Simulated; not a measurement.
A series of calculations on Si3NH8O2F and related structures

Part 1: Relaxation

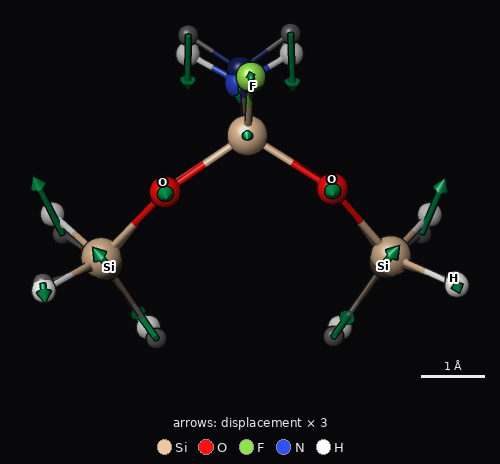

A relaxation of Si3NH8O2F. The starting structure is drawn faded, the final one solid; green arrows show the displacements, magnified 3 times. The two geometries are superimposed by the best rigid fit.

The picture is a ball-and-stick view, seen face on.

It is one of the separated products of a reaction.

Method: RKS PBE0-D4/def2-TZVP. Set-up: force threshold 0.005 eV/Å; at most 200 steps.

**Describe the change and its energy.**

Over 21 accepted moves (22 points after the start) the energy falls by 0.045 eV. The largest force component goes from 0.88 to 0.0028 eV/Å. The line search rejected the trial step at point 3 of the run, counted from 0. An H atom moves most after the best rigid fit: 0.42 Å. Largest moves by element: H 0.42 Å, N 0.22 Å, O 0.18 Å, Si 0.13 Å, F 0.05 Å. Some distances before and after: N–Si 1.723 → 1.693 Å, O–Si 1.604 → 1.614 Å, O–Si 1.644 → 1.637 Å, H–Si 1.481 → 1.485 Å. Bond angles that change, for instance: Si–N–H 116.2° → 120.3°, Si–O–Si 149.1° → 145.4°, F–Si–N 111.6° → 114.2°. Among other motions, groups turn about O–Si by about 20°, O–Si by about 20°. The run took about 50 s of wall time on a shared GPU.

Part 2: Relaxation

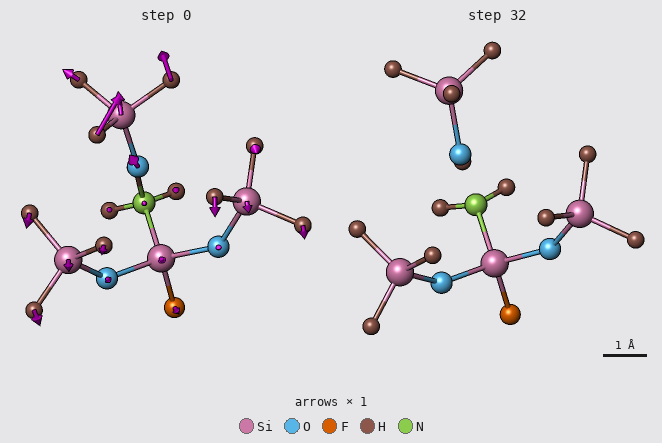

The structure of Si4NH12O3F (started from a transition state, displaced along its imaginary mode) before (left) and after (right) a relaxation, at one scale. The purple arrows give the displacements, at their true length.

The picture is a ball-and-stick view, seen from a free direction.

Level of theory: RKS PBE0-D4/def2-TZVP. Set-up: force threshold 0.005 eV/Å; at most 200 steps.

**Summarise the run.**

The energy falls by 14.8 kcal/mol in 31 accepted moves (32 points after the start). The largest force component goes from 1.2 to 0.0049 eV/Å. The line search rejected the trial step at point 26 of the run, counted from 0. The largest move after the best rigid fit is that of an H atom, 1.16 Å. By element the largest moves are H 1.16 Å, Si 0.59 Å, O 0.49 Å, F 0.22 Å, N 0.10 Å. Some distances before and after: O–Si 2.505 → 3.146 Å, H–N 1.370 → 1.872 Å, H–O 1.179 → 0.980 Å, N–Si 1.792 → 1.723 Å. Bond angles that change, for instance: F–Si–N 101.2° → 111.6°, Si–O–Si 141.1° → 149.1°, Si–O–H 127.5° → 120.2°. Among other motions, groups turn about O–Si by about 35°.

Part 3: Reaction

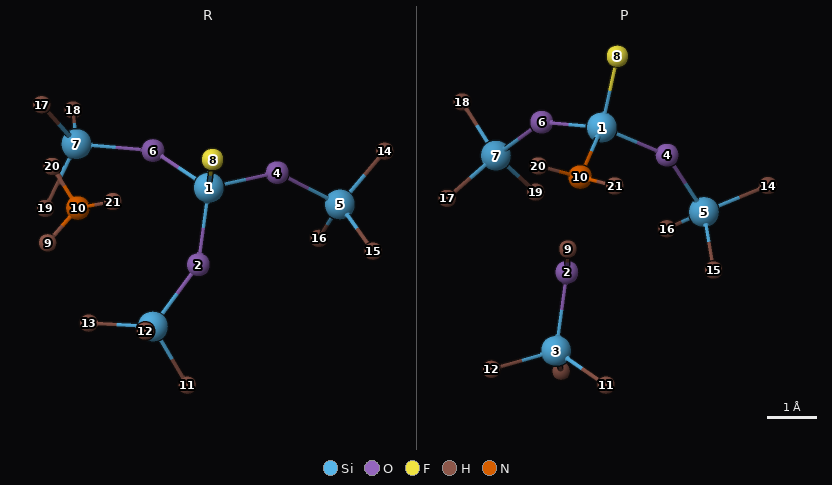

Reactant (R) and product (P) of one elementary step of Si4NH12O3F. Style: ball-and-stick. Shown at a tilt.

Stationary points at PBE0-D4/def2-TZVP, single-point energies with CCSD(T)/CBS, CAM-B3LYP-D4, CCSD(T) (def2-TZVPP where no basis is named). The energies are electronic, without zero-point or thermal terms, and both ends are the relaxed geometries reached downhill from the saddle, with any fragments still in contact. CCSD(T)/CBS stands for a frozen-core estimate: MP2 correlation extrapolated from def2-TZVPP and def2-QZVPP, CCSD(T) minus MP2 from the smaller set.

R:
```xyz
21

Si   -0.4005   -0.1151    0.9020
O    -0.5433    1.0157   -0.2323
Si    0.1251    1.8635   -1.4649
O    -1.7975   -0.2481    1.6874
Si   -3.3553    0.2543    1.7449
O     0.0024   -1.5536    0.3165
Si    0.8586   -2.4357   -0.7629
F     0.6829    0.3348    1.9713
H     3.1815    0.8148   -0.9656
N     2.6609    0.3062   -0.2614
H    -0.9501    2.7324   -2.0066
H     1.2296    2.7283   -0.9780
H     0.6122    0.9673   -2.5401
H    -4.0117   -0.4329    2.8824
H    -3.4153    1.7244    1.9466
H    -4.0531   -0.0944    0.4808
H     2.2259   -2.7028   -0.2456
H     0.1555   -3.7323   -0.9251
H     0.9422   -1.7516   -2.0756
H     3.1827   -0.5384   -0.0587
H     2.6674    0.8635    0.5849
```

P:
```xyz
21

Si    0.6703   -0.7956    1.7106
O     0.1008    0.7806   -0.9520
Si   -0.1018    1.8843   -2.1495
O    -0.8365   -0.2795    1.9031
Si   -2.2026    0.3600    1.2495
O     0.8628   -1.8948    0.5591
Si    0.5803   -2.3850   -0.9853
F     1.0940   -1.4826    3.0747
H     0.7752    0.9270   -0.2564
N     1.6713    0.5587    1.3449
H    -0.4107    3.2356   -1.6033
H     1.1144    2.0023   -3.0015
H    -1.2393    1.4123   -2.9745
H    -3.2735    0.2021    2.2647
H    -2.0064    1.8046    0.9744
H    -2.5829   -0.3579    0.0110
H     1.5314   -1.7217   -1.9092
H     0.8167   -3.8500   -1.0151
H    -0.8186   -2.1020   -1.3813
H     2.6443    0.3578    1.1574
H     1.6111    1.3442    1.9786
```

> What is the transition state like, and how high is the barrier?

Counted by bonded pieces, R holds NH₃ + Si₄H₉O₃F and P holds SiH₄O + Si₃H₈NO₂F. From R over the saddle to P, bonds form: Si1–N10 (3.30 → 1.84 → 1.72 Å), O2–H9 (3.80 → 1.51 → 0.98 Å). Bonds break: Si1–O2 (1.61 → 2.30 → 3.15 Å), H9–N10 (1.01 → 1.08 → 1.87 Å). The saddle has one imaginary mode, 271i cm⁻¹. With CCSD(T)/CBS the barrier is 140.7 kJ/mol from R and 85.8 kJ/mol from P, and P lies 54.9 kJ/mol above R.

```csv
level,barrier from R (kJ/mol),barrier from P (kJ/mol),P less R (kJ/mol)
CCSD(T)/CBS,140.7,85.8,54.9
CAM-B3LYP-D4,144.9,93.1,51.8
CCSD(T),141.2,87.3,53.9
```

Against CCSD(T)/CBS, CCSD(T) comes closest on the barrier from R (+0.5 kJ/mol) and CAM-B3LYP-D4 misses most (+4.2 kJ/mol).

Saddle geometry:

```xyz
21

Si    0.5407   -0.7080    1.4097
O     0.1643    0.6001   -0.4394
Si   -0.2319    1.3100   -1.8390
O    -0.9307   -0.2420    1.8324
Si   -2.1452    0.6404    1.1293
O     0.8517   -1.8801    0.3651
Si    0.5148   -2.1822   -1.2272
F     1.1013   -1.3255    2.7773
H     1.3296    1.0534    0.4103
N     1.7634    0.6671    1.3260
H    -1.2356    2.4005   -1.6468
H     0.9729    1.9333   -2.4726
H    -0.8075    0.3544   -2.8302
H    -3.2835    0.5060    2.0749
H    -1.7761    2.0725    1.0414
H    -2.5606    0.0981   -0.1843
H     1.4051   -1.3995   -2.1167
H     0.8086   -3.6258   -1.4124
H    -0.9110   -1.9293   -1.5298
H     2.7208    0.3479    1.2220
H     1.7089    1.3090    2.1101
```

The saddle point in the same view, with dashed sticks for the bonds that form or break:

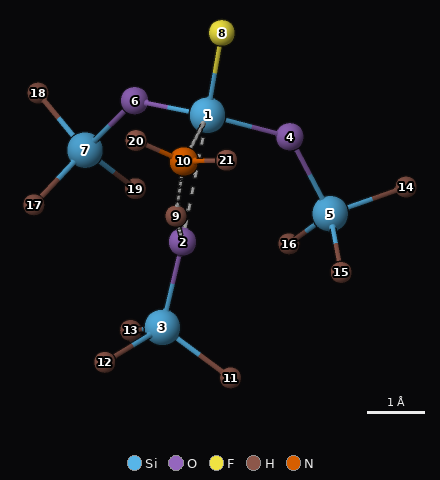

Limits of the set-up: the start holds two separate molecules, 2.4 Å apart at their closest, whose relative position is a soft coordinate.

Hardware for the timed runs behind this: one NVIDIA H100 GPU, with 4 threads of AMD EPYC 7R13. The hosts and some GPUs were shared with other jobs. The program was a development build.
